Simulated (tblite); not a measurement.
**Geometry relaxation, with input and output: C6H11N2**

C6H11N2, multiplicity 2, computed with GFN2-xTB geometry optimisation, gas phase (tblite 0.8.0).

It belongs to a series of runs on one base structure; here: H removed from sp3 C.

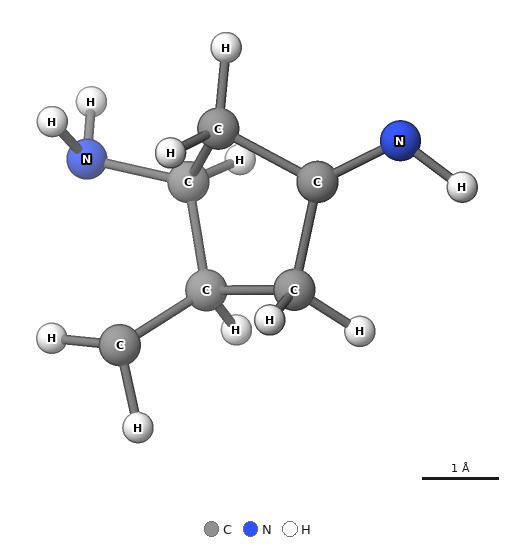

*The input geometry (ball-and-stick view, seen at an oblique angle).*

Bond lengths as drawn: C–C 1.49 to 1.53 Å, C–H 1.09 to 1.13 Å, C–N 1.27 to 1.44 Å and H–N 1.04 to 1.06 Å.

### Input
```
{"job": {"kind": "relax", "xc": "GFN2-xTB", "basis": "xTB"}, "charge": 0, "multiplicity": 2}
C     -1.138300     1.545900    -0.922300
C     -0.284800     0.941500     0.133800
C      1.158300     0.848200    -0.356700
C      1.512200    -0.593700    -0.275900
N      2.643200    -1.135600    -0.088000
C      0.186700    -1.311600    -0.432000
C     -0.633100    -0.455300     0.518900
N     -2.034800    -0.755500     0.434600
H     -2.214900     1.506100    -0.635800
H     -0.892600     2.639200    -0.999200
H     -0.228800     1.596800     1.047500
H      1.214300     1.103700    -1.450000
H      1.844800     1.476900     0.228200
H      3.466900    -0.511800    -0.003100
H     -0.101000    -1.125300    -1.481300
H      0.218700    -2.357900    -0.115500
H     -0.289900    -0.618600     1.569600
H     -2.252400    -1.412200     1.241300
H     -2.184300    -1.371600    -0.406300
```

The first line tells a small driver script what to run in tblite; the rest is the geometry in Å.

Hardware: 1 CPU thread, shared host.

Run as:
```bash
OMP_NUM_THREADS=1 python <driver script> task.json out
```

### The program's output
```
step      E/eV     max force
  0    -657.29790    3.213
  1    -657.65576    1.871
  2    -657.77343    1.620
  3    -657.87664    0.889
  4    -657.94789    0.437
  5    -657.97066    0.414
  6    -657.98955    0.372
  7    -658.00960    0.314
  8    -658.02313    0.270
  9    -658.03435    0.252
 10    -658.04421    0.272
 11    -658.05337    0.255
 12    -658.06127    0.193
 13    -658.06814    0.202
 14    -658.07449    0.192
 15    -658.08080    0.207
 16    -658.08635    0.183
 17    -658.09070    0.149
 18    -658.09438    0.143
 19    -658.09792    0.176
 20    -658.10140    0.126
 21    -658.10470    0.152
 22    -658.10784    0.141
 23    -658.11136    0.191
 24    -658.11579    0.200
 25    -658.12095    0.157
 26    -658.12609    0.152
 27    -658.13087    0.139
 28    -658.13520    0.171
 29    -658.13923    0.128
 30    -658.14253    0.264
 31    -658.14584    0.155
 32    -658.14924    0.156
 33    -658.15477    0.141
 34    -658.15714    0.113
 35    -658.16124    0.137
 36    -658.16446    0.156
 37    -658.16826    0.150
 38    -658.17133    0.190
 39    -658.17436    0.151
 40    -658.17706    0.169
 41    -658.17935    0.121
 42    -658.18144    0.100
 43    -658.18331    0.079
 44    -658.18452    0.078
 45    -658.18566    0.109
 46    -658.18703    0.084
 47    -658.18898    0.094
 48    -658.19058    0.091
 49    -658.19209    0.101
 50    -658.19363    0.117
 51    -658.19585    0.126
 52    -658.19874    0.160
 53    -658.20281    0.203
 54    -658.20809    0.194
 55    -658.21445    0.180
 56    -658.19511    1.084
 57    -658.22145    0.151
 58    -658.22462    0.127
 59    -658.22773    0.577
 60    -658.23381    0.119
 61    -658.23659    0.130
 62    -658.23356    0.832
 63    -658.24583    0.111
 64    -658.24883    0.125
 65    -658.25317    0.460
 66    -658.25704    0.118
 67    -658.25963    0.113
 68    -658.26548    0.225
 69    -658.26777    0.147
 70    -658.27150    0.180
 71    -658.27586    0.150
 72    -658.27748    0.216
 73    -658.28003    0.171
 74    -658.28156    0.090
 75    -658.28302    0.078
 76    -658.28438    0.078
 77    -658.28569    0.087
 78    -658.28683    0.076
 79    -658.28791    0.082
 80    -658.28916    0.082
 81    -658.29040    0.092
 82    -658.29141    0.071
 83    -658.29198    0.073
 84    -658.29260    0.055
 85    -658.29324    0.066
 86    -658.29421    0.064
 87    -658.29484    0.057
 88    -658.29546    0.046
 89    -658.29590    0.049
 90    -658.29633    0.047
 91    -658.29680    0.050
 92    -658.29731    0.046
 93    -658.29787    0.052
 94    -658.29851    0.070
 95    -658.29922    0.063
 96    -658.29986    0.060
 97    -658.30034    0.047
 98    -658.30071    0.040
 99    -658.30110    0.063
100    -658.30144    0.049
101    -658.30168    0.034
102    -658.30180    0.034
103    -658.30189    0.028
104    -658.30200    0.023
105    -658.30215    0.026
106    -658.30229    0.028
107    -658.30241    0.027
108    -658.30251    0.026
109    -658.30261    0.026
110    -658.30272    0.030
111    -658.30283    0.035
112    -658.30293    0.032
113    -658.30303    0.026
114    -658.30314    0.030
115    -658.30323    0.028
116    -658.30330    0.032
117    -658.30336    0.031
118    -658.30343    0.024
119    -658.30352    0.030
120    -658.30365    0.032
121    -658.30379    0.030
122    -658.30392    0.024
123    -658.30402    0.017
124    -658.30409    0.017
125    -658.30416    0.018
126    -658.30424    0.018
127    -658.30431    0.019
128    -658.30435    0.016
129    -658.30437    0.012
130    -658.30439    0.012
131    -658.30441    0.014
132    -658.30443    0.010
133    -658.30445    0.007
```

### Trajectory as extended XYZ (Å, eV, eV/Å), 5 of the 134 frames kept, from step=0 to step=133
```
19
Properties=species:S:1:pos:R:3:forces:R:3 step=0 energy=-657.29790
C    -1.1383    1.5459   -0.9223   -1.2310   2.1300   2.0670
C    -0.2848    0.9415    0.1338    0.6040   1.5590  -0.2490
C     1.1583    0.8482   -0.3567    0.8640   0.6100  -0.7860
C     1.5122   -0.5937   -0.2759    1.1470  -0.8990   0.0070
N     2.6432   -1.1356   -0.0880   -0.5400   0.2980  -0.2090
C     0.1867   -1.3116   -0.4320    1.5160   0.0040   0.2920
C    -0.6331   -0.4553    0.5189   -0.2470  -1.0940   0.7110
N    -2.0348   -0.7555    0.4346   -1.2610  -2.2970   0.5860
H    -2.2149    1.5061   -0.6358    0.7040  -0.5560  -0.8060
H    -0.8926    2.6392   -0.9992    0.0720  -1.0900  -0.7200
H    -0.2288    1.5968    1.0475   -0.5690  -0.2160  -0.5490
H     1.2143    1.1037   -1.4500    0.1010   0.1540   0.8890
H     1.8448    1.4769    0.2282   -0.0580  -0.0840  -0.3930
H     3.4669   -0.5118   -0.0031   -0.7600  -0.2350  -0.0070
H    -0.1010   -1.1253   -1.4813   -0.2420  -0.4730   0.4800
H     0.2187   -2.3579   -0.1155    0.0020   0.1310  -0.4800
H    -0.2899   -0.6186    1.5696   -0.0330  -0.0350  -0.5230
H    -2.2524   -1.4122    1.2413   -0.0330   1.0590  -1.1560
H    -2.1843   -1.3716   -0.4063   -0.0360   1.0340   0.8460
19
Properties=species:S:1:pos:R:3:forces:R:3 step=33 energy=-658.15477
C    -1.1802    1.5704   -0.7639    0.0340  -0.0100  -0.0240
C    -0.2628    0.9652    0.2172    0.0680   0.0740  -0.0190
C     1.1942    0.8870   -0.2903    0.0120   0.0480  -0.0160
C     1.5442   -0.5816   -0.3139    0.0720   0.0720   0.0140
N     2.6788   -1.1183   -0.2853   -0.0810   0.0080  -0.0140
C     0.2601   -1.3443   -0.3202    0.0580   0.0040  -0.0330
C    -0.6384   -0.5010    0.6027   -0.0010   0.0880   0.0050
N    -2.0578   -0.7248    0.5252   -0.0900  -0.0230  -0.0500
H    -2.2224    1.3312   -0.7393   -0.0530   0.0600   0.0230
H    -0.8668    2.4084   -1.3573    0.0680  -0.0420   0.0100
H    -0.2937    1.5658    1.1408    0.0000   0.0060   0.0150
H     1.2630    1.2651   -1.3139    0.0060   0.0420   0.0140
H     1.9046    1.4528    0.3168   -0.0820  -0.0200   0.0300
H     3.4581   -0.4610   -0.2531   -0.0130  -0.0660  -0.0190
H    -0.1505   -1.3098   -1.3318   -0.0280  -0.0810  -0.0630
H     0.3875   -2.3779   -0.0127   -0.0190  -0.0520   0.0340
H    -0.3329   -0.6805    1.6384   -0.0040   0.0230   0.0400
H    -2.3349   -1.5787    0.9921    0.0550  -0.0410  -0.0570
H    -2.3598   -0.7589   -0.4438   -0.0020  -0.0910   0.1080
19
Properties=species:S:1:pos:R:3:forces:R:3 step=66 energy=-658.25704
C    -1.1321    1.5070   -0.8451    0.0290   0.0530  -0.0650
C    -0.3018    0.9762    0.2441   -0.0510   0.0440   0.0160
C     1.1931    0.9165   -0.0881   -0.0220   0.0360   0.0260
C     1.5191   -0.5276   -0.3935    0.0080   0.0200   0.1120
N     2.6314   -1.0290   -0.6911   -0.0520   0.0180   0.0160
C     0.2785   -1.3551   -0.2363   -0.0130   0.0310  -0.0550
C    -0.6561   -0.5044    0.6455   -0.0090   0.0000  -0.0230
N    -2.0735   -0.7432    0.5387    0.0230  -0.0040   0.0200
H    -2.1207    1.8669   -0.6284    0.0500  -0.0490  -0.0460
H    -0.7495    1.6237   -1.8433   -0.0270  -0.0850   0.0770
H    -0.4801    1.5868    1.1360   -0.0540   0.0250   0.0380
H     1.4570    1.5580   -0.9312   -0.0260  -0.0110  -0.0270
H     1.7799    1.2575    0.7677    0.0890  -0.0780  -0.0020
H     3.3968   -0.3590   -0.7426    0.0230  -0.0290  -0.0520
H    -0.1714   -1.5001   -1.2233   -0.0020  -0.0020   0.0110
H     0.5065   -2.3362    0.1842   -0.0440   0.0740  -0.0410
H    -0.3784   -0.6484    1.6962   -0.0090  -0.0240  -0.0060
H    -2.3194   -1.6807    0.8340    0.0520   0.0030  -0.0120
H    -2.3891   -0.5998   -0.4159    0.0340  -0.0210   0.0130
19
Properties=species:S:1:pos:R:3:forces:R:3 step=100 energy=-658.30144
C    -1.0338    1.4107   -0.9319    0.0100   0.0060  -0.0050
C    -0.3261    0.9922    0.2851   -0.0030   0.0000  -0.0140
C     1.1972    0.9287    0.0703   -0.0080  -0.0120   0.0110
C     1.4847   -0.4673   -0.4303   -0.0480   0.0100   0.0010
N     2.5444   -0.9266   -0.9208    0.0130  -0.0010   0.0020
C     0.2578   -1.3116   -0.2456   -0.0200   0.0020   0.0000
C    -0.6567   -0.4884    0.6799    0.0060   0.0080  -0.0010
N    -2.0744   -0.7419    0.6087    0.0220   0.0220   0.0210
H    -1.9031    2.0355   -0.8780    0.0100  -0.0160  -0.0090
H    -0.7125    1.0557   -1.8932    0.0010   0.0150  -0.0030
H    -0.6013    1.6486    1.1133    0.0020  -0.0060   0.0000
H     1.5551    1.6894   -0.6252   -0.0060   0.0040   0.0020
H     1.7190    1.0679    1.0201    0.0110   0.0160   0.0210
H     3.3071   -0.2569   -1.0019    0.0110  -0.0070  -0.0140
H    -0.2179   -1.4547   -1.2200   -0.0050  -0.0090   0.0220
H     0.5058   -2.2947    0.1536   -0.0050   0.0120  -0.0150
H    -0.3490   -0.6440    1.7211    0.0000  -0.0180  -0.0050
H    -2.2828   -1.7098    0.8219    0.0020  -0.0150   0.0110
H    -2.4234   -0.5234   -0.3195    0.0070  -0.0140  -0.0250
19
Properties=species:S:1:pos:R:3:forces:R:3 step=133 energy=-658.30445
C    -1.0094    1.4137   -0.9484    0.0020   0.0020   0.0000
C    -0.3238    0.9971    0.2811    0.0010   0.0000  -0.0020
C     1.1993    0.9282    0.0891    0.0020  -0.0020  -0.0030
C     1.4759   -0.4614   -0.4361    0.0020   0.0000  -0.0050
N     2.5265   -0.9201   -0.9470    0.0040  -0.0020   0.0010
C     0.2472   -1.3039   -0.2521    0.0020   0.0020   0.0010
C    -0.6598   -0.4831    0.6806   -0.0010  -0.0020  -0.0010
N    -2.0766   -0.7370    0.6182   -0.0020  -0.0010  -0.0020
H    -1.9417    1.9402   -0.9065   -0.0020   0.0000   0.0030
H    -0.6175    1.1379   -1.9094   -0.0020   0.0000   0.0060
H    -0.6151    1.6519    1.1061   -0.0010   0.0020  -0.0040
H     1.5721    1.6980   -0.5883   -0.0020   0.0030   0.0040
H     1.7112    1.0469    1.0478   -0.0010  -0.0040   0.0020
H     3.2945   -0.2568   -1.0301   -0.0010   0.0010  -0.0020
H    -0.2353   -1.4396   -1.2239    0.0010  -0.0050   0.0050
H     0.4953   -2.2904    0.1378   -0.0030   0.0020   0.0000
H    -0.3452   -0.6389    1.7194   -0.0020   0.0020  -0.0020
H    -2.2880   -1.6886    0.8948    0.0020   0.0020   0.0030
H    -2.4195   -0.5848   -0.3254    0.0020   0.0010  -0.0030
```

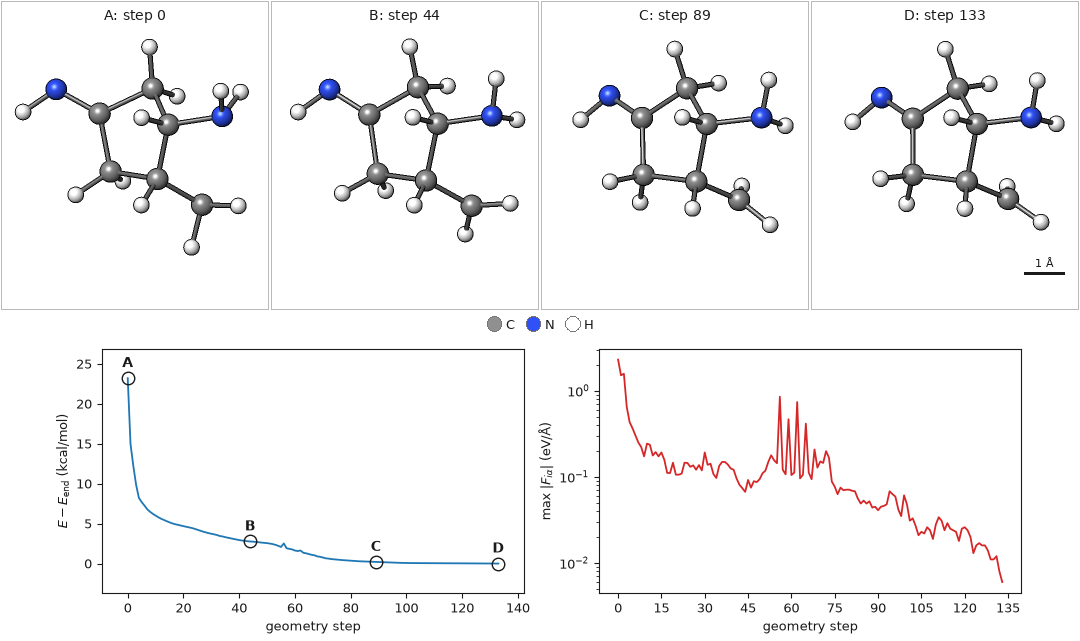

*Frames of the relaxation (ball-and-stick view, seen at a tilt) above the curves, on which the letters mark them (steps are counted from 0).*

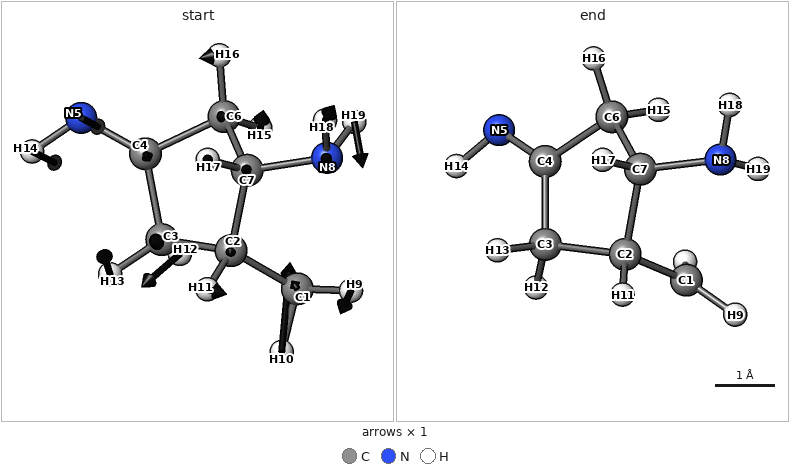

*Before (left) and after (right) the relaxation, at one scale (ball-and-stick view, seen at a tilt). The black arrows give the displacements, at true length.*

Over 133 geometry steps the energy falls by 23.2 kcal/mol. The largest force component goes from 2.3 to 0.006 eV/Å. H10 moves most after the best rigid fit: 1.79 Å. Largest moves by element: H 1.79 Å, N 0.88 Å, C 0.45 Å. Distances before and after: C2–C7 1.490 → 1.570 Å, N8–H18 1.063 → 1.013 Å, C1–H10 1.123 → 1.074 Å, C1–H9 1.115 → 1.072 Å. Among the angles that change: H9–C1–H10 105.3° → 118.6°, C2–C1–H10 108.6° → 120.4°, C2–C1–H9 110.9° → 120.9°. (Atoms are counted from 1 in the order of the input.)

### Key numbers

| quantity | value |
| --- | --- |
| outcome | converged |
| total energy | −658.3044 eV |
| wall time | 1.3 s |
| peak memory | 0.18 GiB |

Hardware used: one thread of Arm Neoverse N1. The machine was shared with other jobs.
